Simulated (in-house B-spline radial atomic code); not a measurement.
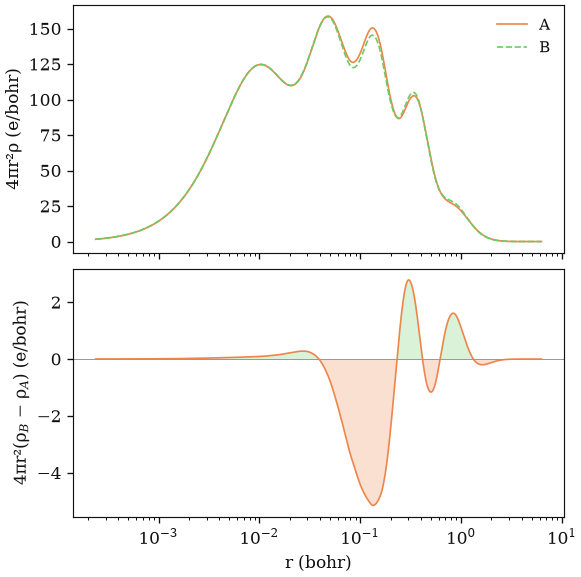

The Po⁶⁺ ion was computed in two configurations: [Ar] 3d9 4s2 4p6 4d10 4f14 5s2 5p6 5d10 6s1 (3d3/2: 3, 3d5/2: 6); [Kr] 4d10 4f14 5s2 5p5 5d10 6s1 (5p1/2: 2, 5p3/2: 3). Computed with an in-house B-spline radial code: Dirac-Hartree-Fock, average of configuration, Fermi nucleus, basis-set limit.

The plot shows both radial densities and the radial density of run B less that of run A; on the logarithmic r axis, areas aren't charges.

Q: Assign A and B and describe the change of the density.

Answer: A is [Kr] 4d10 4f14 5s2 5p5 5d10 6s1 (5p1/2: 2, 5p3/2: 3); B is [Ar] 3d9 4s2 4p6 4d10 4f14 5s2 5p6 5d10 6s1 (3d3/2: 3, 3d5/2: 6). B holds 0.94 electrons more than A where the difference is positive (most at r = 0.30 bohr) and 0.94 electrons fewer where it is negative (most at r = 0.13 bohr), with no net change. The energy of B less that of A is 2695 eV.

Two timed runs behind this needed 1.3 s of wall time each, on one thread (processor not recorded).
